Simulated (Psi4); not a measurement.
**C3H9Sb (SMILES C[Sb](C)C) at wB97X-V/def2-SVP (core potential)**

Aim: the energy change on altering one bond length of C3H9Sb at wB97X-V/def2-SVP (core potential), from 2 runs. 

Program for the calculation: Psi4 1.11.

2 further runs of the same task are left out: 2 set aside as unsound or not needed. Runs told in other sessions of the task aren't counted.

## (1) Starting point

C3H9Sb has 13 atoms, charge 0, and is taken as a singlet. As SMILES, `C[Sb](C)C`. The coordinates come from a PBE0-D4/def2-TZVP relaxation.

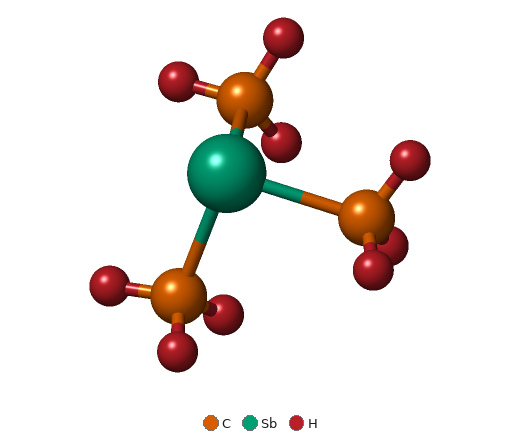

The structure, seen from a chosen angle (carbon orange, antimony teal, hydrogen red).

## (2) The energy at wB97X-V/def2-SVP (core potential)

Input file input.in:

```
memory 2200 mb

molecule m {
  C     -0.627060     1.613630    -0.596750
  Sb     0.652600    -0.078480    -0.986730
  C      1.547960    -0.074710     0.975700
  C     -0.846730    -1.547890    -0.491030
  H     -0.031480     2.527050    -0.572700
  H     -1.133390     1.486100     0.361170
  H     -1.370260     1.702910    -1.390050
  H      0.772940     0.002250     1.739680
  H      2.112440    -0.996110     1.124100
  H      2.230910     0.770880     1.066340
  H     -0.382820    -2.531060    -0.402650
  H     -1.598280    -1.586820    -1.280530
  H     -1.326820    -1.287750     0.453470
  symmetry c1
  no_reorient
  no_com
}

set {
  basis def2-SVP
  puream true
  e_convergence 1e-09
  d_convergence 1e-08
  scf_type pk
  dft_radial_points 99
  dft_spherical_points 590
}

energy_value = energy("wb97x-v")
```

Command:

```bash
$ psi4 -i input.in -o input.out -n 1
```

input.out:

```text
[...]
    !!!  WARNING: ECP capability is in beta. Please check occupations closely.  !!!
[...]
  Running in c1 symmetry.
[...]
  Nuclear repulsion =  208.560504581022741
[...]
  Multiplicity = 1
[...]
  Nalpha       = 25
  Nbeta        = 25
[...]
    Number of basis functions: 113
[...]
   @RKS iter   1:  -359.47684098271105   -2.24205e+00   7.01909e-03 DIIS/ADIIS
[...]
   @RKS iter  11:  -359.83108301941945   -7.21911e-12   3.50663e-09 DIIS
[...]
    Orbital Energies [Eh]
    ---------------------
    Doubly Occupied:
       1A    -10.273937     2A    -10.273929     3A    -10.273897
       4A     -5.796845     5A     -4.032380     6A     -4.032380
       7A     -4.025225     8A     -1.393533     9A     -1.393533
      10A     -1.387429    11A     -1.387428    12A     -1.384104
      13A     -0.841562    14A     -0.796081    15A     -0.796071
      16A     -0.615815    17A     -0.527241    18A     -0.515359
      19A     -0.515342    20A     -0.498401    21A     -0.498385
      22A     -0.492917    23A     -0.385639    24A     -0.385628
      25A     -0.312190
[...]
  @RKS Final Energy:  -359.83108301941945
   => Energetics <=
    Nuclear Repulsion Energy =            208.5605045810227409
    One-Electron Energy =                -994.1516179896301537
    Two-Electron Energy =                 452.0017816266465616
    DFT Exchange-Correlation Energy =     -26.4317177232756180
    Empirical Dispersion Energy =           0.0000000000000000
    VV10 Nonlocal Energy =                  0.1899664858169548
    Total Energy =                       -359.8310830194194523
[...]
 Multipole Moments:
 ------------------------------------------------------------------------------------
     Multipole            Electronic (a.u.)      Nuclear  (a.u.)        Total (a.u.)
 ------------------------------------------------------------------------------------
 L = 1.  Multiply by 2.5417464519 to convert [e a0] to [Debye]
 Dipole X            :        -27.9711554           27.8319998           -0.1391557
 Dipole Y            :          3.3641327           -3.3474798            0.0166530
 Dipole Z            :         42.2917023          -42.0812528            0.2104495
 Magnitude           :                                                    0.2528450
[...]
```

Run time: 3.9 min. Hardware: 1 thread of Intel Xeon Platinum 8488C (Sapphire Rapids), shared host; peak memory 1 GiB.

## (3) The distorted shape

Input file input.in:

```
memory 2.2 GB

molecule mol {
  0 1
  C     -0.402168     1.834035    -0.671103
  Sb     0.877492     0.141925    -1.061083
  C      1.772852     0.145695     0.901347
  C     -0.846730    -1.547890    -0.491030
  H      0.193412     2.747455    -0.647053
  H     -0.908498     1.706505     0.286817
  H     -1.145368     1.923315    -1.464403
  H      0.997832     0.222655     1.665327
  H      2.337332    -0.775705     1.049747
  H      2.455802     0.991285     0.991987
  H     -0.382820    -2.531060    -0.402650
  H     -1.598280    -1.586820    -1.280530
  H     -1.326820    -1.287750     0.453470
  symmetry c1
  no_reorient
  no_com
}

set {
  basis                def2-SVP
  reference            rks
  puream               true
  e_convergence        1e-09
  d_convergence        1e-08
  scf_type             pk
  dft_radial_points    99
  dft_spherical_points 590
}

result, w = energy('wb97x-v', return_wfn=True)
print_variables()
```

Command:

```bash
$ psi4 input.in input.out -n 1
```

input.out:

```text
[...]
    !!!  WARNING: ECP capability is in beta. Please check occupations closely.  !!!
[...]
  Running in c1 symmetry.
[...]
  Nuclear repulsion =  201.123291944105205
[...]
  Multiplicity = 1
[...]
  Nalpha       = 25
  Nbeta        = 25
[...]
    Number of basis functions: 113
[...]
   @RKS iter   1:  -359.45765741072671   -2.41649e+00   6.94187e-03 DIIS/ADIIS
[...]
   @RKS iter  13:  -359.81352493225148   -9.09495e-13   1.86632e-09 DIIS
[...]
    Orbital Energies [Eh]
    ---------------------
    Doubly Occupied:
       1A    -10.277942     2A    -10.277849     3A    -10.277827
       4A     -5.805783     5A     -4.041499     6A     -4.040554
       7A     -4.034160     8A     -1.401184     9A     -1.400750
      10A     -1.395709    11A     -1.395101    12A     -1.392429
      13A     -0.834102    14A     -0.799131    15A     -0.782972
      16A     -0.616704    17A     -0.523177    18A     -0.518189
      19A     -0.506931    20A     -0.501072    21A     -0.490635
      22A     -0.488946    23A     -0.391566    24A     -0.364951
      25A     -0.313329
[...]
  @RKS Final Energy:  -359.81352493225148
   => Energetics <=
    Nuclear Repulsion Energy =            201.1232919441052047
    One-Electron Energy =                -979.1984683202589395
    Two-Electron Energy =                 444.4526070578568806
    DFT Exchange-Correlation Energy =     -26.3819027212716257
    Empirical Dispersion Energy =           0.0000000000000000
    VV10 Nonlocal Energy =                  0.1909471073170299
    Total Energy =                       -359.8135249322514824
[...]
 Multipole Moments:
 ------------------------------------------------------------------------------------
     Multipole            Electronic (a.u.)      Nuclear  (a.u.)        Total (a.u.)
 ------------------------------------------------------------------------------------
 L = 1.  Multiply by 2.5417464519 to convert [e a0] to [Debye]
 Dipole X            :        -45.2161108           45.2563556            0.0402448
 Dipole Y            :        -13.5010238           13.7292288            0.2282050
 Dipole Z            :         48.0314370          -47.8420319            0.1894051
 Magnitude           :                                                    0.2992849
[...]
```

Run time: 4.6 min. Hardware: 1 thread of Intel Xeon Platinum 8488C (Sapphire Rapids), shared host; peak memory 1 GiB.

## (4) Results

Level: wB97X-V/def2-SVP (core potential).

| quantity | value |
| --- | --- |
| first shape: total energy | -359.83108 Eh |
| first shape: dipole moment | 0.64 D |
| first shape: HOMO energy | -8.50 eV |
| first shape: LUMO energy | 2.66 eV |
| first shape: HOMO–LUMO gap | 11.16 eV |
| distorted shape: total energy | -359.81352 Eh |
| distorted shape: dipole moment | 0.76 D |
| distorted shape: HOMO energy | -8.53 eV |
| distorted shape: LUMO energy | 1.81 eV |
| distorted shape: HOMO–LUMO gap | 10.33 eV |
| energy change with the Sb2–C4 bond stretched from 2.157 to 2.481 Å | 0.478 eV |

With the Sb2–C4 bond stretched from 2.157 to 2.481 Å the energy rises by 0.48 eV (11.0 kcal/mol). The first shape isn't relaxed at this level, so the change isn't measured from a minimum. With no_com the log's rotational constants are taken about the origin, not the centre of mass, so they aren't the molecule's.
